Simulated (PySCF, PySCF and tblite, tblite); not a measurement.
# C₅H₈OS: a path driven as rotation about a bond, and NMR exchange

How fast is rotation about a bond in C₅H₈OS (`CC(=O)/C=C(\C)S`), and when do the exchanging lines merge?

Programs: PySCF 2.14.0 with density-fitted response routines of our own, and tblite 0.8.0. All values are computed, except where a source is named. Atoms count from 0 throughout.

### Step 1. The starting structure

15 atoms, charge 0, multiplicity 1; geometry from: force field or distance geometry start.

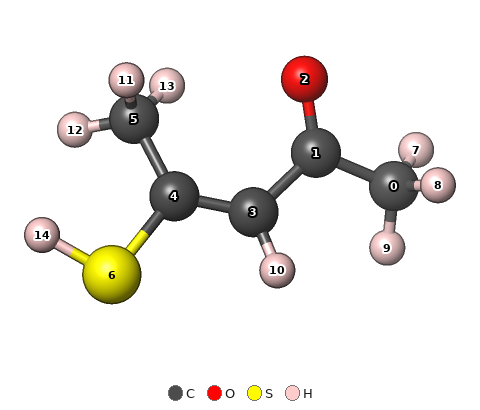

The starting geometry (carbon dark grey, oxygen red, sulfur yellow, hydrogen pink), atoms numbered.

### Step 2. GFN2-xTB relaxation, start minimum

What the job is given:

```
{"job": {"xc": "GFN2-xTB", "basis": "xTB", "kind": "relax"}, "charge": 0, "multiplicity": 1}
C     -2.578700     0.388500     0.242000
C     -1.215900    -0.190600     0.406200
O     -1.045800    -1.356300     0.797400
C     -0.060800     0.722400     0.146800
C      1.189100     0.312800    -0.129700
C      1.629400    -1.112800    -0.320900
S      2.406400     1.562400    -0.361000
H     -3.238700    -0.356000    -0.198000
H     -2.971500     0.693800     1.218300
H     -2.568200     1.253500    -0.423700
H     -0.303400     1.770100     0.225600
H      2.040700    -1.507200     0.619700
H      2.404600    -1.190000    -1.079000
H      0.828000    -1.766900    -0.653400
H      3.480500     0.784100    -0.512400
```

On the command line:

```console
$ OMP_NUM_THREADS=1 python ens_run.py task.json out
```

This one command runs the whole study; its stages follow in the order run.

Output:

```text
step      E/eV     max force
  0    -600.27251    2.217
  1    -600.30790    1.999
  2    -600.33780    0.358
  3    -600.34478    0.302
  4    -600.35919    0.219
  5    -600.36167    0.164
  6    -600.36439    0.128
  7    -600.36615    0.124
  8    -600.36876    0.131
  9    -600.37097    0.156
 10    -600.37316    0.162
 11    -600.37513    0.134
 12    -600.37700    0.126
 13    -600.37895    0.152
 14    -600.38129    0.210
 15    -600.38395    0.213
 16    -600.38632    0.150
 17    -600.38813    0.124
 18    -600.38968    0.122
 19    -600.39138    0.123
 20    -600.39355    0.150
 21    -600.39595    0.136
 22    -600.39835    0.126
 23    -600.40073    0.111
 24    -600.40331    0.163
 25    -600.40608    0.193
 26    -600.40873    0.151
 27    -600.41111    0.104
 28    -600.41324    0.125
 29    -600.41549    0.192
 30    -600.41774    0.300
 31    -600.41897    0.199
 32    -600.42069    0.117
 33    -600.42160    0.068
 34    -600.42262    0.086
 35    -600.42365    0.129
 36    -600.42478    0.123
 37    -600.42562    0.084
 38    -600.42639    0.060
 39    -600.42722    0.085
 40    -600.42808    0.112
 41    -600.42885    0.084
 42    -600.42955    0.060
 43    -600.43027    0.078
 44    -600.43107    0.102
 45    -600.43183    0.134
 46    -600.43248    0.070
 47    -600.43308    0.077
 48    -600.43370    0.085
 49    -600.43439    0.087
 50    -600.43494    0.065
 51    -600.43532    0.063
 52    -600.43566    0.073
 53    -600.43607    0.082
 54    -600.43652    0.057
 55    -600.43700    0.058
 56    -600.43754    0.101
 57    -600.43824    0.151
 58    -600.43912    0.157
 59    -600.44007    0.121
 60    -600.44082    0.090
 61    -600.44121    0.100
 62    -600.44166    0.085
 63    -600.44196    0.052
 64    -600.44226    0.040
 65    -600.44245    0.043
 66    -600.44277    0.058
 67    -600.44305    0.039
 68    -600.44328    0.037
 69    -600.44339    0.021
 70    -600.44343    0.014
 71    -600.44345    0.012
 72    -600.44347    0.012
 73    -600.44349    0.010
 74    -600.44352    0.013
 75    -600.44355    0.014
 76    -600.44358    0.011
 77    -600.44360    0.013
 78    -600.44363    0.014
 79    -600.44365    0.012
 80    -600.44367    0.009
 81    -600.44369    0.010
 82    -600.44370    0.012
 83    -600.44372    0.010
 84    -600.44373    0.013
 85    -600.44375    0.010
 86    -600.44377    0.010
 87    -600.44379    0.013
 88    -600.44382    0.013
 89    -600.44387    0.018
 90    -600.44391    0.016
 91    -600.44395    0.019
 92    -600.44400    0.020
 93    -600.44404    0.019
 94    -600.44409    0.020
 95    -600.44414    0.019
 96    -600.44417    0.017
 97    -600.44419    0.012
 98    -600.44421    0.011
 99    -600.44421    0.009
100    -600.44422    0.008
101    -600.44423    0.009
102    -600.44424    0.008
103    -600.44425    0.009
104    -600.44426    0.006
105    -600.44426    0.005
106    -600.44427    0.006
107    -600.44427    0.007
108    -600.44428    0.008
109    -600.44428    0.007
110    -600.44429    0.008
111    -600.44430    0.008
112    -600.44431    0.008
113    -600.44432    0.006
114    -600.44433    0.004
115    -600.44433    0.003
116    -600.44433    0.003
```

The energy fell by 0.172 eV, and the atoms moved 0.36 Å (root mean square).

### Step 3. Relaxed scan, rotation

What the job is given:

```
{"job": {"xc": "GFN2-xTB", "basis": "xTB", "coordinate": [["t", [0, 1, 3, 4], 0.25], ["t", [0, 1, 3, 10], 0.25], ["t", [2, 1, 3, 4], 0.25], ["t", [2, 1, 3, 10], 0.25]], "kind": "drive"}, "charge": 0, "multiplicity": 1}
C     -2.578196     0.434522     0.288394
C     -1.257358    -0.279089     0.111849
O     -1.191625    -1.490135     0.035671
C     -0.114619     0.631156     0.046698
C      1.173919     0.279412    -0.106121
C      1.698743    -1.104249    -0.239255
S      2.373221     1.575564    -0.155805
H     -3.387937    -0.288925     0.328293
H     -2.562235     1.014972     1.208690
H     -2.740512     1.118604    -0.542134
H     -0.351682     1.682812     0.131593
H      2.403577    -1.320182     0.564147
H      2.218730    -1.221396    -1.190442
H      0.875055    -1.811975    -0.192583
H      3.436505     0.786898    -0.310908
```

Output:

```text
point  coordinate     E/eV
  0    -75.200     -600.43079
  1    -60.500     -600.38665
  2    -45.700     -600.31707
  3    -30.600     -600.23984
  4    -15.400     -600.18051
  5     -0.000     -600.15552
  6     15.100     -600.15852
  7     30.100     -600.16825
  8     45.000     -600.17021
  9     60.000     -600.19544
 10     74.900     -600.19242
 11     89.900     -600.18519
```

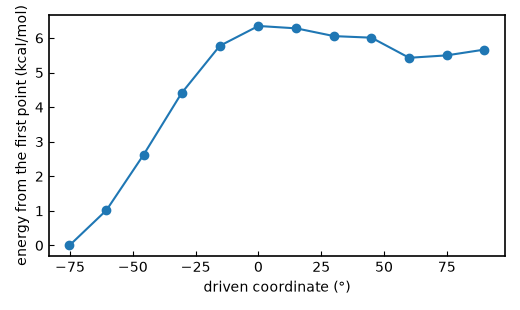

Energy along the scan.

### Step 4. Nudged elastic band, leg 1

Changed since step 3:

```diff
@@ -1,2 +1,2 @@
-{"job": {"xc": "GFN2-xTB", "basis": "xTB", "coordinate": [["t", [0, 1, 3, 4], 0.25], ["t", [0, 1, 3, 10], 0.25], ["t", [2, 1, 3, 4], 0.25], ["t", [2, 1, 3, 10], 0.25]], "kind": "drive"}, "charge": 0, "multiplicity": 1}
+{"job": {"xc": "GFN2-xTB", "basis": "xTB", "kind": "neb"}, "charge": 0, "multiplicity": 1}
 C     -2.578196     0.434522     0.288394
```

Output:

```text
image   E - E0 / eV
  0       0.0000
  1       0.0512
  2       0.1822
  3       0.2843
  4       0.2834
  5       0.2791
  6       0.2476
```

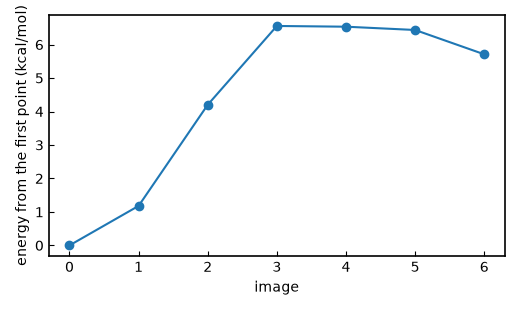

Energy along the band.

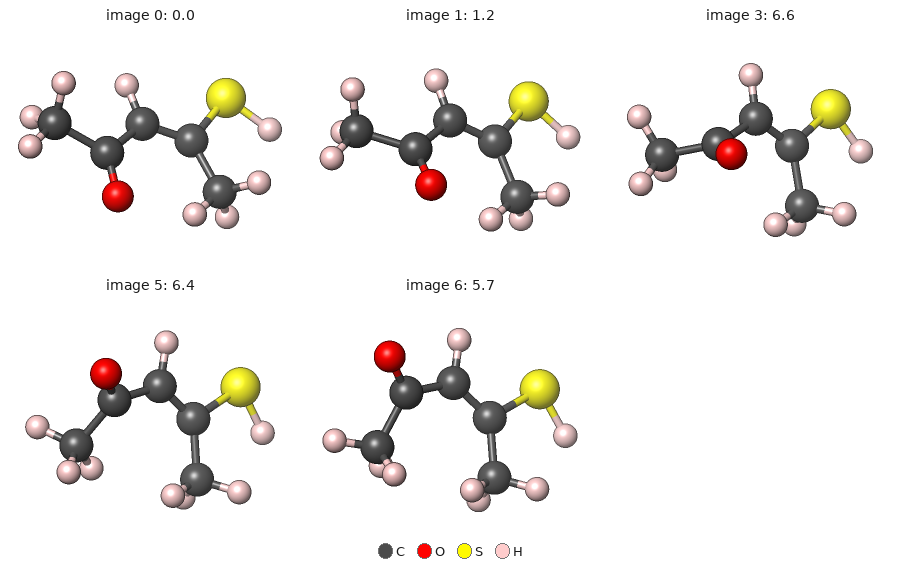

Images along the band, with energies in kcal/mol.

### Step 5. Saddle search, leg 1

What the job is given:

```
{"job": {"xc": "GFN2-xTB", "basis": "xTB", "kind": "saddle"}, "charge": 0, "multiplicity": 1}
C     -2.269903     0.181388    -0.137377
C     -1.206697    -0.156008     0.881863
O     -1.341778    -1.011862     1.717704
C      0.011294     0.696889     0.758929
C      1.123265     0.346635     0.122740
C      1.353896    -0.956712    -0.567985
S      2.446744     1.531386     0.007239
H     -2.981078    -0.636187    -0.219465
H     -2.802798     1.075110     0.182208
H     -1.810200     0.387485    -1.100242
H     -0.071698     1.672724     1.216715
H      2.210673    -1.473205    -0.134865
H      1.556999    -0.790909    -1.626783
H      0.481570    -1.598617    -0.471778
H      3.299713     0.731884    -0.628902
```

Output:

```text
step      E/eV     max force
  0    -600.16004   0.0633
  1    -600.16137   0.0767
  2    -600.15861   0.2045
  3    -600.16124   0.0472
  4    -600.16024   0.0694
  5    -600.15933   0.0837
  6    -600.15866   0.0552
  7    -600.15739   0.1841
  8    -600.15848   0.0324
  9    -600.15805   0.0436
 10    -600.15779   0.0839
 11    -600.15802   0.0177
 12    -600.15790   0.0195
 13    -600.15786   0.0221
 14    -600.15787   0.0024
lowest wavenumbers (cm-1): -58.0 97.4 101.4 134.9 151.1 176.8
```

Point group C1; 1 imaginary mode, 58i cm⁻¹, carried by O2, C0, C5. Steps downhill from it reached both ends.

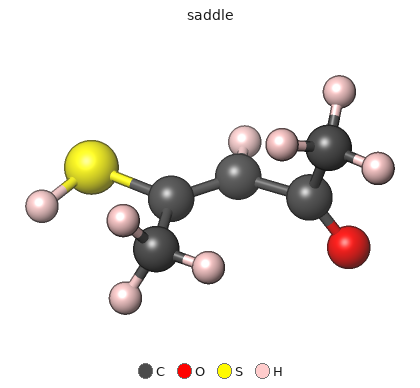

The saddle point.

### Step 6. Shieldings, start: BP86/pcSseg-1

What the job is given:

```
{"job": {"kind": "nmr", "xc": "BP86", "basis": "pcSseg-1", "pop": false}, "charge": 0, "multiplicity": 1}
C     -2.578196     0.434522     0.288394
C     -1.257358    -0.279089     0.111849
O     -1.191625    -1.490135     0.035671
C     -0.114619     0.631156     0.046698
C      1.173919     0.279412    -0.106121
C      1.698743    -1.104249    -0.239255
S      2.373221     1.575564    -0.155805
H     -3.387937    -0.288925     0.328293
H     -2.562235     1.014972     1.208690
H     -2.740512     1.118604    -0.542134
H     -0.351682     1.682812     0.131593
H      2.403577    -1.320182     0.564147
H      2.218730    -1.221396    -1.190442
H      0.875055    -1.811975    -0.192583
H      3.436505     0.786898    -0.310908
```

Output:

```text
coarse grid: 13104 points
cycle   1  E = -668.4825595406  dE =  8.178e-01  |g| = 9.417e-01  |ddm| = 3.641e+00
cycle   2  E = -664.9907360112  dE =  3.492e+00  |g| = 2.972e+00  |ddm| = 7.498e+00
cycle   3  E = -668.2800879764  dE = -3.289e+00  |g| = 1.069e+00  |ddm| = 7.533e+00
cycle   4  E = -668.6490406548  dE = -3.690e-01  |g| = 2.913e-01  |ddm| = 1.154e+00
cycle   5  E = -668.6469453298  dE =  2.095e-03  |g| = 2.939e-01  |ddm| = 4.136e-01
cycle   6  E = -668.6705069350  dE = -2.356e-02  |g| = 8.748e-02  |ddm| = 3.655e-01
cycle   7  E = -668.6716036410  dE = -1.097e-03  |g| = 4.584e-02  |ddm| = 1.198e-01
cycle   8  E = -668.6721311827  dE = -5.275e-04  |g| = 1.579e-02  |ddm| = 5.078e-02
cycle   9  E = -668.6721825518  dE = -5.137e-05  |g| = 8.138e-03  |ddm| = 2.340e-02
cycle  10  E = -668.6721985039  dE = -1.595e-05  |g| = 2.262e-03  |ddm| = 9.199e-03
cycle  11  E = -668.6721996714  dE = -1.167e-06  |g| = 5.058e-04  |ddm| = 2.796e-03
final grid: 121976 points
cycle  12  E = -668.7495545148  dE = -4.779e-05  |g| = 8.573e-03  |ddm| = 5.611e-02
cycle  13  E = -668.7494732555  dE =  8.126e-05  |g| = 2.170e-02  |ddm| = 2.457e-02
cycle  14  E = -668.7495663534  dE = -9.310e-05  |g| = 3.768e-03  |ddm| = 2.150e-02
cycle  15  E = -668.7495696382  dE = -3.285e-06  |g| = 3.975e-04  |ddm| = 4.128e-03
cycle  16  E = -668.7495696431  dE = -4.934e-09  |g| = 2.377e-04  |ddm| = 8.785e-04
cycle  17  E = -668.7495696600  dE = -1.690e-08  |g| = 7.769e-05  |ddm| = 3.767e-04
cycle  18  E = -668.7495696875  dE = -2.743e-08  |g| = 3.290e-05  |ddm| = 9.524e-05
cycle  19  E = -668.7495696877  dE = -2.598e-10  |g| = 7.680e-06  |ddm| = 3.699e-05
converged SCF energy = -668.7495696877

GIAO shielding tensors (ppm)
atom      isotropic    diamagn.    paramagn.     s11        s22        s33       span
  0 C      146.192     253.175    -106.983    121.594    132.239    184.743     63.148
  1 C      -11.011     246.592    -257.603    -89.851    -34.460     91.278    181.130
  2 O     -264.243     404.036    -668.279   -811.484   -329.920    348.675   1160.159
  3 C       60.096     259.283    -199.187    -36.111     78.820    137.579    173.691
  4 C       15.221     262.623    -247.402    -67.794    -18.102    131.559    199.354
  5 C      157.561     249.849     -92.288    137.210    152.212    183.260     46.049
  6 S      407.988    1056.277    -648.289    242.780    312.277    668.907    426.126
  7 H       29.884      28.749       1.135     27.030     28.331     34.290      7.260
  8 H       29.301      29.827      -0.526     26.357     29.166     32.379      6.022
  9 H       29.303      29.829      -0.526     26.354     29.177     32.376      6.022
 10 H       25.421      34.956      -9.535     20.898     23.042     32.323     11.425
 11 H       30.038      30.015       0.023     26.371     28.970     34.774      8.403
 12 H       30.033      30.010       0.024     26.376     28.950     34.774      8.398
 13 H       26.188      31.351      -5.163     18.481     26.186     33.898     15.417
 14 H       28.751      30.188      -1.437     23.250     28.501     34.502     11.252
```

Wall time 31 s (1 thread of Arm Neoverse V1, shared host); peak memory 0.58 GiB.

In short: HOMO -5.58 eV, LUMO -2.49 eV; dipole 2.09 D.

### Step 7. Shieldings, saddle of leg 1: BP86/pcSseg-1

What the job is given:

```
{"job": {"kind": "nmr", "xc": "BP86", "basis": "pcSseg-1", "pop": false}, "charge": 0, "multiplicity": 1}
C     -2.178350     0.085525    -0.190303
C     -1.210801    -0.132627     0.947477
O     -1.429044    -0.876373     1.867948
C      0.021937     0.704554     0.851335
C      1.099924     0.381094     0.147217
C      1.263240    -0.880138    -0.635488
S      2.475705     1.508127     0.104124
H     -3.009627    -0.611302    -0.120518
H     -2.556470     1.105038    -0.133725
H     -1.668847    -0.026477    -1.144333
H     -0.006754     1.618689     1.427763
H      2.145741    -1.422589    -0.296319
H      1.385934    -0.660639    -1.696782
H      0.395909    -1.522461    -0.502160
H      3.271502     0.729577    -0.626236
```

Output:

```text
coarse grid: 13104 points
cycle   1  E = -668.4766171243  dE =  8.067e-01  |g| = 9.237e-01  |ddm| = 3.621e+00
cycle   2  E = -667.2264346738  dE =  1.250e+00  |g| = 2.454e+00  |ddm| = 4.142e+00
cycle   3  E = -668.5928355798  dE = -1.366e+00  |g| = 5.034e-01  |ddm| = 3.840e+00
cycle   4  E = -668.6521558976  dE = -5.932e-02  |g| = 1.366e-01  |ddm| = 6.334e-01
cycle   5  E = -668.6552687753  dE = -3.113e-03  |g| = 7.284e-02  |ddm| = 2.476e-01
cycle   6  E = -668.6568850066  dE = -1.616e-03  |g| = 1.835e-02  |ddm| = 1.189e-01
cycle   7  E = -668.6569407542  dE = -5.575e-05  |g| = 9.565e-03  |ddm| = 2.137e-02
cycle   8  E = -668.6569631573  dE = -2.240e-05  |g| = 3.400e-03  |ddm| = 1.112e-02
cycle   9  E = -668.6569659127  dE = -2.755e-06  |g| = 7.533e-04  |ddm| = 3.462e-03
final grid: 121976 points
cycle  10  E = -668.7346076450  dE = -3.913e-05  |g| = 8.813e-03  |ddm| = 3.135e-02
cycle  11  E = -668.7345139822  dE =  9.366e-05  |g| = 2.313e-02  |ddm| = 2.470e-02
cycle  12  E = -668.7346211397  dE = -1.072e-04  |g| = 3.196e-03  |ddm| = 2.059e-02
cycle  13  E = -668.7346232579  dE = -2.118e-06  |g| = 5.747e-04  |ddm| = 2.759e-03
cycle  14  E = -668.7346233244  dE = -6.650e-08  |g| = 3.270e-04  |ddm| = 9.185e-04
cycle  15  E = -668.7346233498  dE = -2.537e-08  |g| = 8.316e-05  |ddm| = 3.302e-04
cycle  16  E = -668.7346233517  dE = -1.869e-09  |g| = 3.042e-05  |ddm| = 1.328e-04
cycle  17  E = -668.7346233519  dE = -2.403e-10  |g| = 5.840e-06  |ddm| = 3.844e-05
converged SCF energy = -668.7346233519

GIAO shielding tensors (ppm)
atom      isotropic    diamagn.    paramagn.     s11        s22        s33       span
  0 C      145.944     253.864    -107.920    122.450    129.412    185.971     63.521
  1 C      -25.745     247.666    -273.411   -107.238    -58.300     88.303    195.541
  2 O     -363.017     398.648    -761.665   -985.709   -419.487    316.144   1301.853
  3 C       53.018     260.274    -207.256    -39.915     76.713    122.257    162.172
  4 C       42.235     262.024    -219.789    -47.373     36.182    137.896    185.269
  5 C      155.456     250.460     -95.004    138.392    145.963    182.014     43.622
  6 S      458.572    1055.518    -596.946    282.443    352.906    740.368    457.925
  7 H       29.742      29.426       0.316     27.044     27.425     34.757      7.713
  8 H       29.261      29.490      -0.229     26.612     28.738     32.434      5.822
  9 H       29.288      32.306      -3.018     26.424     30.159     31.280      4.856
 10 H       25.724      32.652      -6.928     22.787     25.245     29.139      6.352
 11 H       29.816      30.029      -0.213     26.173     28.551     34.725      8.552
 12 H       29.758      30.923      -1.165     26.793     28.148     34.334      7.541
 13 H       29.628      32.638      -3.010     25.086     29.466     34.331      9.245
 14 H       29.001      29.851      -0.850     22.974     28.296     35.734     12.760
```

Wall time 29 s (1 thread of Arm Neoverse V1, shared host); peak memory 0.62 GiB.

This run: HOMO -5.57 eV, LUMO -1.94 eV; dipole 3.00 D.

### Step 8. Shieldings, end: BP86/pcSseg-1

What the job is given:

```
{"job": {"kind": "nmr", "xc": "BP86", "basis": "pcSseg-1", "pop": false}, "charge": 0, "multiplicity": 1}
C     -1.987683    -0.163004    -0.233865
C     -1.322725     0.323538     1.034895
O     -1.955065     0.439278     2.063484
C      0.089139     0.725636     0.992950
C      1.090148     0.320717     0.199000
C      1.067157    -0.735900    -0.853095
S      2.656894     1.110438     0.444419
H     -1.923301    -1.249014    -0.285419
H     -3.042986     0.097828    -0.189966
H     -1.535460     0.270511    -1.119984
H      0.330825     1.443108     1.768531
H      1.968681    -1.345250    -0.795960
H      1.030648    -0.281452    -1.844338
H      0.209123    -1.388442    -0.735431
H      3.315669     0.452845    -0.510736
```

Output:

```text
coarse grid: 13104 points
cycle   1  E = -668.4703228660  dE =  8.174e-01  |g| = 9.465e-01  |ddm| = 3.654e+00
cycle   2  E = -664.8644660185  dE =  3.606e+00  |g| = 2.934e+00  |ddm| = 7.269e+00
cycle   3  E = -668.1547580678  dE = -3.290e+00  |g| = 1.202e+00  |ddm| = 7.347e+00
cycle   4  E = -668.6233757233  dE = -4.686e-01  |g| = 3.728e-01  |ddm| = 1.262e+00
cycle   5  E = -668.6286267009  dE = -5.251e-03  |g| = 3.298e-01  |ddm| = 4.616e-01
cycle   6  E = -668.6607948131  dE = -3.217e-02  |g| = 1.075e-01  |ddm| = 4.343e-01
cycle   7  E = -668.6619419772  dE = -1.147e-03  |g| = 6.797e-02  |ddm| = 1.686e-01
cycle   8  E = -668.6632122552  dE = -1.270e-03  |g| = 2.275e-02  |ddm| = 8.564e-02
cycle   9  E = -668.6633061049  dE = -9.385e-05  |g| = 1.069e-02  |ddm| = 2.794e-02
cycle  10  E = -668.6633320248  dE = -2.592e-05  |g| = 3.718e-03  |ddm| = 1.138e-02
cycle  11  E = -668.6633351713  dE = -3.147e-06  |g| = 7.559e-04  |ddm| = 4.099e-03
final grid: 121976 points
cycle  12  E = -668.7406616087  dE = -5.430e-05  |g| = 9.429e-03  |ddm| = 3.980e-02
cycle  13  E = -668.7405604568  dE =  1.012e-04  |g| = 2.420e-02  |ddm| = 2.744e-02
cycle  14  E = -668.7406749436  dE = -1.145e-04  |g| = 4.388e-03  |ddm| = 2.496e-02
cycle  15  E = -668.7406793697  dE = -4.426e-06  |g| = 7.047e-04  |ddm| = 5.010e-03
cycle  16  E = -668.7406794946  dE = -1.249e-07  |g| = 4.727e-04  |ddm| = 1.260e-03
cycle  17  E = -668.7406795054  dE = -1.081e-08  |g| = 8.456e-05  |ddm| = 6.064e-04
cycle  18  E = -668.7406795342  dE = -2.881e-08  |g| = 3.434e-05  |ddm| = 1.263e-04
cycle  19  E = -668.7406795345  dE = -3.013e-10  |g| = 7.685e-06  |ddm| = 4.627e-05
converged SCF energy = -668.7406795345

GIAO shielding tensors (ppm)
atom      isotropic    diamagn.    paramagn.     s11        s22        s33       span
  0 C      149.572     254.102    -104.530    131.307    140.346    177.064     45.757
  1 C      -11.154     247.155    -258.310    -90.380    -34.514     91.431    181.811
  2 O     -332.314     397.917    -730.231   -925.446   -377.212    305.715   1231.161
  3 C       49.939     254.219    -204.281    -31.179     64.878    116.117    147.296
  4 C       25.407     263.151    -237.745    -63.198      3.525    135.893    199.091
  5 C      152.941     250.950     -98.009    133.132    146.859    178.834     45.703
  6 S      422.031    1055.424    -633.393    247.823    319.607    698.662    450.839
  7 H       29.405      30.872      -1.467     26.429     29.498     32.288      5.859
  8 H       29.580      28.785       0.795     26.555     27.809     34.376      7.821
  9 H       29.459      32.851      -3.392     25.900     30.856     31.622      5.722
 10 H       25.636      32.331      -6.695     22.813     23.252     30.843      8.030
 11 H       29.821      30.591      -0.770     25.465     30.011     33.987      8.522
 12 H       29.181      30.805      -1.625     26.504     27.383     33.655      7.151
 13 H       28.973      33.093      -4.120     23.939     28.595     34.386     10.447
 14 H       28.668      29.835      -1.168     22.591     28.231     35.180     12.589
```

It took 31 s on 1 thread of Arm Neoverse V1, shared host; peak memory 0.63 GiB.

This run: HOMO -5.62 eV, LUMO -2.47 eV; dipole 4.64 D.

(Continued in part 2 of 2.)
